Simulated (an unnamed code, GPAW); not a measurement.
**The basis that the transmission of graphene, current along zigzag, 1 cells wide; a C-C pair replaced by B-B needs**

Aim: T(E), conductance and thermopower of graphene, current along zigzag, 1 cells wide; a C-C pair replaced by B-B, and what cheaper settings cost in accuracy.

Program: GPAW 26.7.0 and the unnamed code. Level of theory: unnamed-code plane waves; Landauer transmission by layers, zero bias; PAW set soft_1, in the first sound run; inputs show where later runs differ. Results are calculated unless marked as measured.

## 1. Starting point

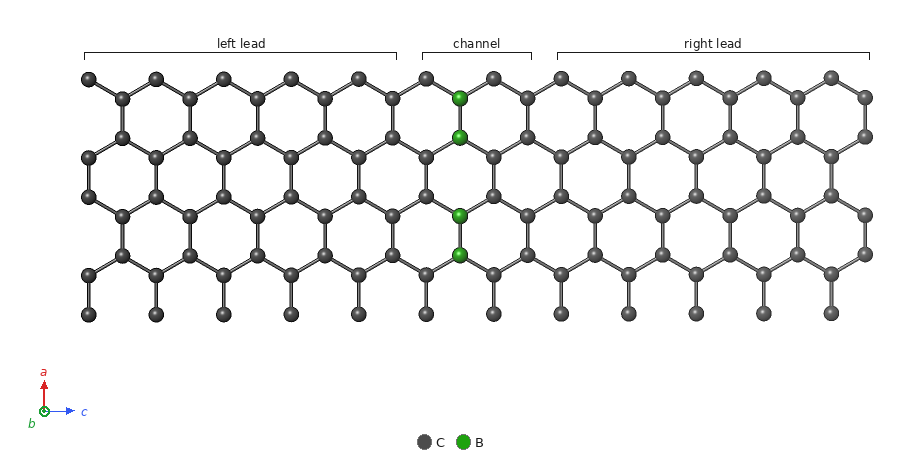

The starting structure, seen from the side, with the c axis across the page (carbon dark grey, boron green). 2×1×1 cells are drawn. Some periodic images of atoms are drawn too.

The cell holds 48 atoms: 46 C and 2 B. Its edges and angles: a = 4.261 Å, b = 12.000 Å, c = 29.520 Å, α = 90.0°, β = 90.0°, γ = 90.0°. Regions: left lead, 20 atoms (20 C); channel, 8 atoms (6 C and 2 B); right lead, 20 atoms (20 C). Vacuum lies along b. The structure is stacked along c, and the current runs across the ab planes.

## 2. Plane-wave reference (PBE)

A plane-wave run comes first: its basis does not favour the atoms, so it serves as the reference for the orbital bases.

Input file input.yaml:

```yaml
crystal:
  lattice:
    - [4.2608449866, 0.0, 0.0]
    - [0.0, 12.0, 0.0]
    - [0.0, 0.0, 29.52]
  atoms:
    - { symbol: C, position: [0.0, 0.5, 0.0208333333] }
    - { symbol: C, position: [0.333333333, 0.5, 0.0208333333] }
    - { symbol: C, position: [0.5, 0.5, 0.0625] }
    - { symbol: C, position: [0.833333333, 0.5, 0.0625] }
    - { symbol: C, position: [0.0, 0.5, 0.1041666667] }
    - { symbol: C, position: [0.333333333, 0.5, 0.1041666667] }
    - { symbol: C, position: [0.5, 0.5, 0.1458333333] }
    - { symbol: C, position: [0.833333333, 0.5, 0.1458333333] }
    - { symbol: C, position: [0.0, 0.5, 0.1875] }
    - { symbol: C, position: [0.333333333, 0.5, 0.1875] }
    - { symbol: C, position: [0.5, 0.5, 0.2291666667] }
    - { symbol: C, position: [0.833333333, 0.5, 0.2291666667] }
    - { symbol: C, position: [0.0, 0.5, 0.2708333333] }
    - { symbol: C, position: [0.333333333, 0.5, 0.2708333333] }
    - { symbol: C, position: [0.5, 0.5, 0.3125] }
    - { symbol: C, position: [0.833333333, 0.5, 0.3125] }
    - { symbol: C, position: [0.0, 0.5, 0.3541666667] }
    - { symbol: C, position: [0.333333333, 0.5, 0.3541666667] }
    - { symbol: C, position: [0.5, 0.5, 0.3958333333] }
    - { symbol: C, position: [0.833333333, 0.5, 0.3958333333] }
    - { symbol: C, position: [0.0, 0.5, 0.4375] }
    - { symbol: C, position: [0.333333333, 0.5, 0.4375] }
    - { symbol: B, position: [0.5, 0.5, 0.4791666667] }
    - { symbol: B, position: [0.833333333, 0.5, 0.4791666667] }
    - { symbol: C, position: [0.0, 0.5, 0.5208333333] }
    - { symbol: C, position: [0.333333333, 0.5, 0.5208333333] }
    - { symbol: C, position: [0.5, 0.5, 0.5625] }
    - { symbol: C, position: [0.833333333, 0.5, 0.5625] }
    - { symbol: C, position: [0.0, 0.5, 0.6041666667] }
    - { symbol: C, position: [0.333333333, 0.5, 0.6041666667] }
    - { symbol: C, position: [0.5, 0.5, 0.6458333333] }
    - { symbol: C, position: [0.833333333, 0.5, 0.6458333333] }
    - { symbol: C, position: [0.0, 0.5, 0.6875] }
    - { symbol: C, position: [0.333333333, 0.5, 0.6875] }
    - { symbol: C, position: [0.5, 0.5, 0.7291666667] }
    - { symbol: C, position: [0.833333333, 0.5, 0.7291666667] }
    - { symbol: C, position: [0.0, 0.5, 0.7708333333] }
    - { symbol: C, position: [0.333333333, 0.5, 0.7708333333] }
    - { symbol: C, position: [0.5, 0.5, 0.8125] }
    - { symbol: C, position: [0.833333333, 0.5, 0.8125] }
    - { symbol: C, position: [0.0, 0.5, 0.8541666667] }
    - { symbol: C, position: [0.333333333, 0.5, 0.8541666667] }
    - { symbol: C, position: [0.5, 0.5, 0.8958333333] }
    - { symbol: C, position: [0.833333333, 0.5, 0.8958333333] }
    - { symbol: C, position: [0.0, 0.5, 0.9375] }
    - { symbol: C, position: [0.333333333, 0.5, 0.9375] }
    - { symbol: C, position: [0.5, 0.5, 0.9791666667] }
    - { symbol: C, position: [0.833333333, 0.5, 0.9791666667] }
kpoints:
  mp_grid: { grid: [10, 1, 2] }
hamiltonian:
  xc: pbe
  pseudopotentials: { kind: paw, paw: { folder: soft_1 } }
scf:
  occupations: { method: fermi_dirac, width: 0.1 }
output:
  transmission: { leads: [[0, 4]], e_range: [-1.5, 1.5], de: 0.075, kmesh: [27, 1] }
  write_potential: true
  write_density: true
  volumetric_format: npy
  elf: true
```

Launch:

```
> dft run input.yaml --threads 4 --pin off --max-ram 12288MiB --backend cpu --events-out ev --progress --plain --runs-dir out
```

Numbers of over 12 decimals in the logs are rounded to 6 here.

Log:

```text
Engine: dft, aarch64-unknown-linux-gnu
Pseudopotentials: kind: paw
Pseudopotential: C, paw, valence charge 4, recommended cutoff 420 eV (normal), soft_1/C.paw
Pseudopotential: B, paw, valence charge 3, recommended cutoff 420 eV (normal), soft_1/B.paw
Functional definition: PBE
  parameter kappa = 0.804
  parameter beta = 0.066725
  exchange = pbe_x(kappa = kappa, mu = beta*pi^2/3)
  correlation = pbe_c(beta = beta)
Crystal: 48 atoms, lattice volume = 1509.362 Å³
Basis set: ecut = 420 eV, 29469 PW (Γ)
Bands: 143, of which v1, the nominal top of the filled ones, is band 95 counted from 1 (94 counted from 0)
Symmetry: 8 space group operations
Space group: Pmmm (ITA 47), of the structure as read, at distance tolerance 1.1e-4 Å
k-points: 12 of 20
Non-local potential: C, projectors of the file, l = 0: 2, l = 1: 2, l = 2: 1
Non-local potential: B, projectors of the file, l = 0: 2, l = 1: 2, l = 2: 1
PAW form: soft (Blöchl's): semilocal exchange-correlation on the pseudo side does not see the compensation charge
PAW one-centre angular grid: C, 110 points (default); XC on 64 Gauss nodes
PAW one-centre angular grid: B, 110 points (default); XC on 64 Gauss nodes
Initial density: superposition of atomic densities (neutral atoms: chi_scale 0, normalization atom)
Initial wavefunctions: pseudopotential atomic-orbital guess
Functional: x = pbe(κ = 0.804, μ = 0.219515), c = pbe(β = 0.066725)
SCF iter   1: F=—  HF=-11884.282980 eV  |F-HF|=—  |Δ(HF+E_count)|=         —  Δρ=7.18e-2  dr2=9.38e1  ethr=3.10e-3  ⟨swp⟩=9.5  Hψ=10161  notcnv=0  defer=328
preconditioner: auto → LDOS  [metal: Δε(μ)=0.072 eV  Ē_g=16.052 eV  σ=0.100 eV  W_gap=0.18  n_scr=198 (ndim 8)  ℏωp=13.2 eV  f_vac=0.640  D(μ)=3.67/eV (n_scr^D=12)  β→1.0]
SCF iter   2: F=—  HF=-11855.398852 eV  |F-HF|=—  |Δ(HF+E_count)|=    2.89e1  Δρ=2.92e-2  dr2=2.06e1  ethr=3.10e-3  ⟨swp⟩=4.7  Hψ=4591  notcnv=0  defer=443
SCF iter   3: F=—  HF=-11850.618252 eV  |F-HF|=—  |Δ(HF+E_count)|=    4.78e0  Δρ=5.28e-3  dr2=6.54e-1  ethr=3.10e-3  ⟨swp⟩=4.5  Hψ=3524  notcnv=0  defer=378
SCF iter   4: F=—  HF=-11850.532575 eV  |F-HF|=—  |Δ(HF+E_count)|=   8.57e-2  Δρ=1.92e-3  dr2=8.34e-2  ethr=3.44e-4  ⟨swp⟩=2.4  Hψ=2278  notcnv=0  defer=395
SCF iter   5: F=—  HF=-11850.521430 eV  |F-HF|=—  |Δ(HF+E_count)|=   1.11e-2  Δρ=7.40e-4  dr2=9.18e-3  ethr=4.39e-5  ⟨swp⟩=2.1  Hψ=2319  notcnv=0  defer=399
SCF iter   6: F=—  HF=-11850.521747 eV  |F-HF|=—  |Δ(HF+E_count)|=   3.17e-4  Δρ=4.09e-4  dr2=1.97e-3  ethr=4.83e-6  ⟨swp⟩=2.0  Hψ=2240  notcnv=0  defer=399
SCF iter   7: F=—  HF=-11850.523414 eV  |F-HF|=—  |Δ(HF+E_count)|=   1.67e-3  Δρ=2.57e-4  dr2=9.00e-4  ethr=1.04e-6  ⟨swp⟩=2.0  Hψ=2190  notcnv=0  defer=399
SCF iter   8: F=—  HF=-11850.523928 eV  |F-HF|=—  |Δ(HF+E_count)|=   5.14e-4  Δρ=1.37e-4  dr2=2.49e-4  ethr=4.74e-7  ⟨swp⟩=2.0  Hψ=2192  notcnv=0  defer=399
SCF iter   9: F=—  HF=-11850.524180 eV  |F-HF|=—  |Δ(HF+E_count)|=   2.52e-4  Δρ=6.59e-5  dr2=4.46e-5  ethr=1.31e-7  ⟨swp⟩=2.4  Hψ=1840  notcnv=0  defer=399
SCF iter  10: F=—  HF=-11850.524166 eV  |F-HF|=—  |Δ(HF+E_count)|=   1.41e-5  Δρ=1.87e-5  dr2=2.21e-6  ethr=2.35e-8  ⟨swp⟩=2.0  Hψ=2054  notcnv=0  defer=403
SCF iter  11: F=—  HF=-11850.524183 eV  |F-HF|=—  |Δ(HF+E_count)|=   1.69e-5  Δρ=8.50e-6  dr2=6.85e-7  ethr=1.16e-9  ⟨swp⟩=2.0  Hψ=2387  notcnv=0  defer=403
SCF iter  12: F=—  HF=-11850.524186 eV  |F-HF|=—  |Δ(HF+E_count)|=   3.74e-6  Δρ=4.23e-6  dr2=1.93e-7  ethr=3.60e-10  ⟨swp⟩=2.0  Hψ=2333  notcnv=0  defer=403
SCF iter  13: F=-11850.524189 eV  HF=-11850.524188 eV  |F-HF|=7.52e-7  |Δ(HF+E_count)|=   1.38e-6  Δρ=1.98e-6  dr2=1.51e-8  ethr=5.26e-11  ⟨swp⟩=37.7  Hψ=17167  notcnv=0
the search or the solves at the SCF's close seem to have found levels that the self-consistency loop had missed (the run counts 1). By its estimate they hold under 1e-12 electrons; where the run keeps them, the occupations were computed again with them
SCF 1 converged in 13 iterations: F = -11850.524189 eV  dr2 = 1.51e-8
  greatest PAW one-centre occupation: 0.695 electrons in one spin orbital (limit 2), on the C atom at site 25 (counted from 0), in its partial waves of l = 0
transmission: 58 of 532 steps passed
transmission: 112 of 532 steps passed
[...]
transmission: 532 of 532 steps passed
WARN: The output density's exchange-correlation potential varies sharply where the density is thin. Do not read a vacuum level from v_tot or v_xc, or from such a field of the output density. On a cell that repeats whose density bears no net charge and no dipole along the vacuum's axis use v_es (v_loc + v_h of the components); under efield.dipole_correction with no amplitude use v_es + v_field, which holds any externa [...]
SCF converged after 13 iterations
Free energy (F): -11850.524189 eV
Harris-Foulkes:  -11850.524188 eV  (|F-HF|=7.52e-7)
Internal energy: -11850.382012 eV  (E = F + TS)
E sigma→0 (E₀):  -11850.453100 eV
Entropy (-TS):   -0.142176 eV (-2.962 meV/atom)
Fermi energy:    -1.591823 eV
--- Per-component energies (eV) ---
  E_band       = -1916.805273
  E_kinetic    = 4193.881610
  E_local      = -42830.092556  (includes V_loc(G=0)·N_el)
  E_nonlocal   = 1103.183523
  E_hartree    = 19363.892411
  E_xc         = -2230.755498
  E_vxc        = -2743.018325  (∫ρ·V_xc dr)
  E_paw        = -4763.333462  (= ΣΔE_a)
  E_vpaw       = -368.542343  (= ΣTr[D̂ρ^β])
  E_aug_tail   = 0.000757  (compensation charges beyond the density's cutoff)
  E_ewald      = 13312.841202
  E_smearing   = -0.142176  (= −TS)
  E_closure    = -0.000000  (closes the sum)
  Σ components = -11850.524189   (vs F -11850.524189, Δ=0.00e0)
--- Band table (eV; the first three rows and the last of 12) ---
  k-point 0: bands = [... 91 lower, -2.0757, -1.7221, -1.6100, -1.0386, -1.0182, -0.9088, -0.6846, -0.1363, ... 44 higher]
  k-point 1: bands = [... 91 lower, -1.6461, -1.6100, -1.5768, -1.5040, -1.2340, -0.5276, -0.4195, -0.3924, ... 44 higher]
  k-point 2: bands = [... 91 lower, -2.3427, -2.2594, -1.7236, -1.6411, -0.8519, -0.3675, -0.3289, 0.2190, ... 44 higher]
  k-point 11: bands = [... 91 lower, -3.7590, -3.6915, -3.0318, -2.9132, -1.8281, 0.5694, 0.5846, 0.9651, ... 44 higher]
--- Transmission ---
  basis      : 451 plane waves across, 38 finite elements along
  points     : 14, standing for a mesh of 27 x 1
  energies   : 41 from -1.500000 to 1.500000 eV about the Fermi level, 0.075000 eV apart; the leads are filled to 0.000000 eV, and channels, transmission and decay are at -0.000000 eV
  crystal 0  : C4, at the sites [0, 4], period 2.4600 Å, over 28.29 Å; its Hamiltonian steps by up to 33.8 meV: too much for a lead, lay more layers or, if its atoms are ordered, name the step of that order
    offset         : up to 0.0000 Å between an atom of the period and one for which it stands
    channels       : 7.407407e-2 a spin
    conductance    : none, the energies end too early or step too widely for 300 K: set another output.transmission.e_range or a lower de, or, where they end at an eighth of basis.ecutwfc, a higher one
    slowest decay  : 0.0395 /Å at (0.0370, 0.0000)
  junction   : crystal 0 to crystal 0, -0.53 to 26.53 Å
    transmission   : 4.069313e-2 a spin
    conductance    : none, the energies end too early or step too widely for 300 K: set another output.transmission.e_range or a lower de, or, where they end at an eighth of basis.ecutwfc, a higher one
```

The job ended after 28 min (4 threads of Arm Neoverse N1, shared host; peak memory 5.8 GiB).

Numbers from this step:

```yaml
free_energy: -11850.5242 eV
smearing_term_ts: 0.1422 eV
symmetry_operations: 8
lead_level: 0 eV from the Fermi level
transmission_at_the_fermi_level_one_spin: 0.04069
open_channels_of_the_lead_at_the_fermi_level_one_spin: 0.07407
step_of_the_potential_along_the_lead: 33.8 meV
offset_of_the_lead: 0 Å
slowest_decay_of_the_lead: 0.0395 Å⁻¹
```

One spin. Table of transmission, zone mean by energy, zero at the Fermi level:

| energy (eV) | transmission, zone mean |
| --- | --- |
| -1.5000 | 0.444 |
| -1.2750 | 0.377 |
| -0.9750 | 0.311 |
| -0.7500 | 0.246 |
| -0.5250 | 0.181 |
| -0.2250 | 0.112 |
| 0.0000 | 0.0407 |
| 0.2250 | 0.0428 |
| 0.5250 | 0.111 |
| 0.7500 | 0.130 |
| 0.9750 | 0.178 |
| 1.2750 | 0.231 |
| 1.5000 | 0.280 |

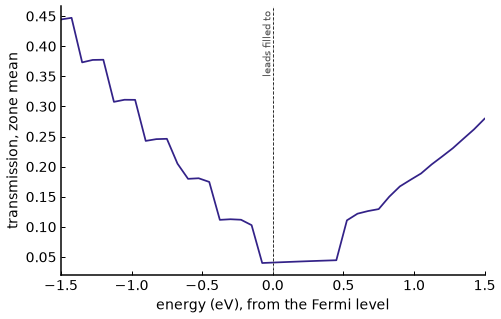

Transmission, zone mean, plotted against energy.

One spin. The open channels, zone mean by energy, zero at the Fermi level:

| energy (eV) | open channels, zone mean |
| --- | --- |
| -1.5000 | 0.963 |
| -1.2750 | 0.815 |
| -0.9750 | 0.667 |
| -0.7500 | 0.519 |
| -0.5250 | 0.370 |
| -0.2250 | 0.222 |
| 0.0000 | 0.0741 |
| 0.2250 | 0.0741 |
| 0.5250 | 0.222 |
| 0.7500 | 0.222 |
| 0.9750 | 0.370 |
| 1.2750 | 0.667 |
| 1.5000 | 0.815 |

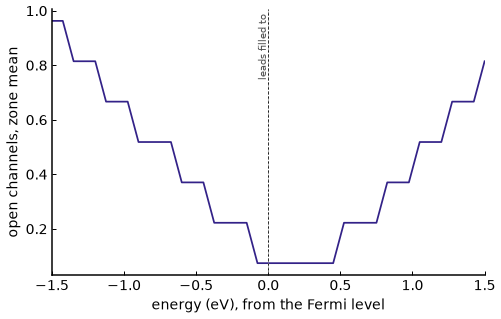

Open channels, zone mean, plotted against energy.

At -0.0000 eV from the Fermi level; k in fractions of b1, b2; points that symmetry leaves. k resolved, by row:

| spin | k1 | k2 | weight | t_junction_0 | channels_crystal_0 |
| --- | --- | --- | --- | --- | --- |
| - | 0 | 0 | 0.03704 | 1.099 | 2 |
| - | 0.03704 | 0 | 0.07407 | 0 | 0 |
| - | 0.07407 | 0 | 0.07407 | 0 | 0 |
| - | 0.1111 | 0 | 0.07407 | 0 | 0 |
| - | 0.1481 | 0 | 0.07407 | 0 | 0 |
| - | 0.1852 | 0 | 0.07407 | 0 | 0 |
| - | 0.2222 | 0 | 0.07407 | 0 | 0 |
| - | 0.2593 | 0 | 0.07407 | 0 | 0 |
| - | 0.2963 | 0 | 0.07407 | 0 | 0 |
| - | 0.3333 | 0 | 0.07407 | 0 | 0 |
| - | 0.3704 | 0 | 0.07407 | 0 | 0 |
| - | 0.4074 | 0 | 0.07407 | 0 | 0 |
| - | 0.4444 | 0 | 0.07407 | 0 | 0 |
| - | 0.4815 | 0 | 0.07407 | 0 | 0 |

Crystal 0, spin -, k parallel (0, 0); distinct values, listed up to 1.5 1/Å. Im kz of the slowest decaying states against energy, zero at the Fermi level:

| energy (eV) | decay 1 (Å⁻¹) | decay 2 (Å⁻¹) | decay 3 (Å⁻¹) | decay 4 (Å⁻¹) |
| --- | --- | --- | --- | --- |
| -1.5000 | 0.316 | 0.451 | 0.468 | 1.14 |
| -1.2750 | 0.336 | 0.472 | 0.484 | 1.12 |
| -0.9750 | 0.360 | 0.476 | 0.523 | 1.08 |
| -0.7500 | 0.375 | 0.478 | 0.551 | 1.05 |
| -0.5250 | 0.389 | 0.480 | 0.576 | 1.02 |
| -0.2250 | 0.405 | 0.482 | 0.608 | 0.984 |
| 0.0000 | 0.416 | 0.482 | 0.630 | 0.953 |
| 0.2250 | 0.425 | 0.482 | 0.652 | 0.920 |
| 0.5250 | 0.436 | 0.482 | 0.680 | 0.875 |
| 0.7500 | 0.443 | 0.481 | 0.701 | 0.838 |
| 0.9750 | 0.449 | 0.479 | 0.724 | 0.797 |
| 1.2750 | 0.456 | 0.476 | 0.748 | 0.837 |
| 1.5000 | 0.460 | 0.474 | 0.736 | 0.765 |

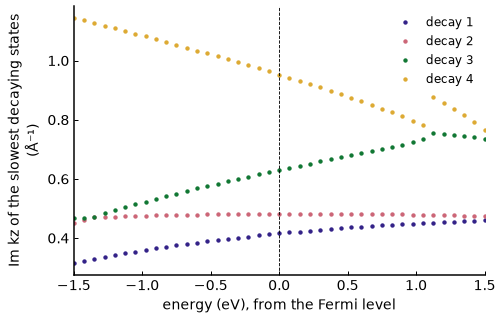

Im kz of the slowest decaying states, plotted against energy.

Crystal 0, spin -, k parallel (0, 0). Re kz of states that move upwards against energy, zero at the Fermi level:

| energy (eV) | channel 1 (Å⁻¹) | channel 2 (Å⁻¹) |
| --- | --- | --- |
| -1.50 | -1.12 | 0.450 |
| -1.27 | -1.09 | 0.521 |
| -1.05 | -1.06 | 0.583 |
| -0.82 | -1.02 | 0.639 |
| -0.60 | -0.986 | 0.691 |
| -0.38 | -0.950 | 0.739 |
| -0.15 | -0.913 | 0.785 |
| 0.00 | -0.887 | 0.814 |
| 0.15 | -0.861 | 0.842 |
| 0.38 | -0.819 | 0.882 |
| 0.60 | -0.774 | 0.921 |
| 0.82 | -0.725 | 0.959 |
| 1.05 | -0.668 | 0.995 |
| 1.27 | -0.601 | 1.03 |
| 1.50 | -0.515 | 1.06 |

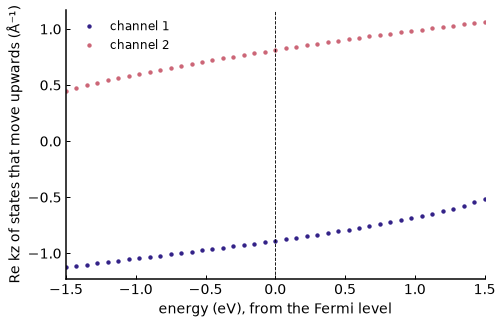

Re kz of states that move upwards against energy.

The electrostatic potential energy of an electron (with the applied field's), less the Fermi level, planar mean oscillates, so the rows of the table below give means over windows of 1.18 Å about each position, cut where the curve ends. Its first 14 maxima inside the range that stand out by 2 % of the span (Å: eV): 1.2: 2.57, 2.5: 2.59, 3.7: 2.64, 4.9: 2.64, 6.2: 2.70, 7.4: 2.79, 8.6: 2.84, 9.9: 2.95, 11.1: 3.14, 12.3: 3.31, 13.6: 3.52, 14.8: 3.54, 15.9: 3.32, 17.3: 3.10. Its first 14 minima: 0.6: 1.05, 1.8: 1.10, 3.1: 1.08, 4.3: 1.11, 5.5: 1.19, 6.8: 1.21, 8.0: 1.28, 9.2: 1.41, 10.5: 1.51, 11.7: 1.68, 12.8: 1.94, 14.2: 2.43, 15.4: 1.92, 16.7: 1.71.

Electrostatic potential energy of an electron (with the applied field's), less the Fermi level, planar mean against z; means over each step:

| z (Å) | electrostatic potential energy of an electron (with the applied field's), less the Fermi level, planar mean (eV) |
| --- | --- |
| 0.59 | 1.74 |
| 1.77 | 1.75 |
| 2.95 | 1.78 |
| 4.13 | 1.81 |
| 5.31 | 1.86 |
| 6.49 | 1.92 |
| 7.67 | 1.99 |
| 8.85 | 2.08 |
| 10.03 | 2.20 |
| 11.21 | 2.36 |
| 12.39 | 2.57 |
| 13.57 | 2.85 |
| 14.75 | 2.84 |
| 15.93 | 2.56 |
| 17.11 | 2.36 |
| 18.29 | 2.20 |
| 19.47 | 2.08 |
| 20.65 | 1.99 |
| 21.83 | 1.92 |
| 23.01 | 1.86 |
| 24.19 | 1.82 |
| 25.37 | 1.78 |
| 26.55 | 1.76 |
| 27.73 | 1.74 |
| 28.91 | 1.65 |

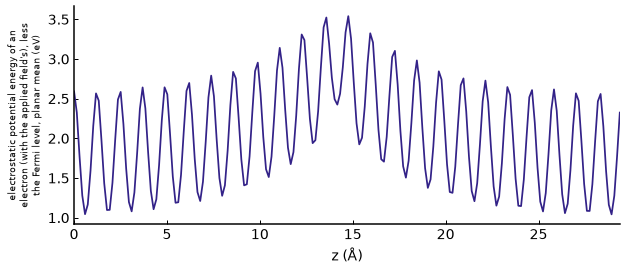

Electrostatic potential energy of an electron (with the applied field's), less the Fermi level, planar mean against z.

The valence density, planar mean oscillates, so the rows of the table below give means over windows of 1.25 Å about each position, cut where the curve ends. Its first 14 maxima inside the range that stand out by 2 % of the span (Å: e/Å³): 0.6: 0.131, 1.9: 0.131, 3.1: 0.131, 4.3: 0.131, 5.6: 0.131, 6.8: 0.131, 8.1: 0.131, 9.3: 0.131, 10.6: 0.131, 11.8: 0.131, 13.1: 0.135, 15.2: 0.135, 16.4: 0.131, 17.7: 0.131. Its first 14 minima: 1.2: 0.121, 2.5: 0.121, 3.7: 0.121, 4.9: 0.121, 6.2: 0.121, 7.4: 0.121, 8.6: 0.121, 9.9: 0.121, 11.1: 0.121, 12.3: 0.121, 14.2: 0.0828, 15.9: 0.121, 17.3: 0.121, 18.4: 0.120.

The valence density, planar mean by z; means over each step:

| z (Å) | valence density, planar mean (e/Å³) |
| --- | --- |
| 0.62 | 0.127 |
| 1.88 | 0.127 |
| 3.12 | 0.127 |
| 4.38 | 0.127 |
| 5.62 | 0.127 |
| 6.88 | 0.127 |
| 8.12 | 0.127 |
| 9.38 | 0.127 |
| 10.62 | 0.127 |
| 11.88 | 0.127 |
| 13.12 | 0.125 |
| 14.38 | 0.0990 |
| 15.62 | 0.128 |
| 16.88 | 0.127 |
| 18.12 | 0.127 |
| 19.38 | 0.127 |
| 20.62 | 0.127 |
| 21.88 | 0.127 |
| 23.12 | 0.127 |
| 24.38 | 0.127 |
| 25.62 | 0.127 |
| 26.88 | 0.127 |
| 28.12 | 0.127 |

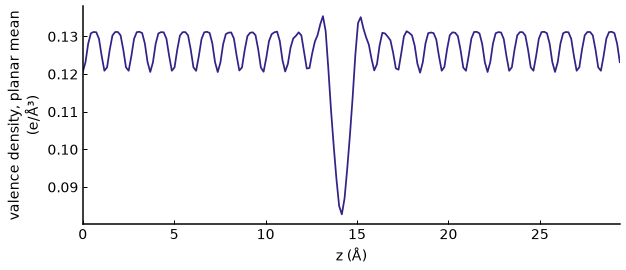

Valence density, planar mean, plotted against z.

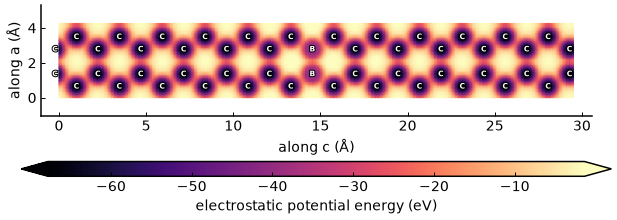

Electrostatic potential energy in the ca plane at fractional y = 0.500, with atoms of C and B within 0.2 Å of it. With pseudopotentials it is smooth inside the atoms' cores, unlike the true potential. The map starts off the cell's origin, so that atoms lie inside it.

(Continued in part 2 of 3.)

[Logs are printed without paths, hosts, clocks, repeated set-up lines and the standing remarks that a program may print on its own settings, such as how far it seeks lower states.]

[Hosts, paths, dates, database ids (printed as entryN), source tags and the programs' standing remarks are cut or masked in the printed files.]
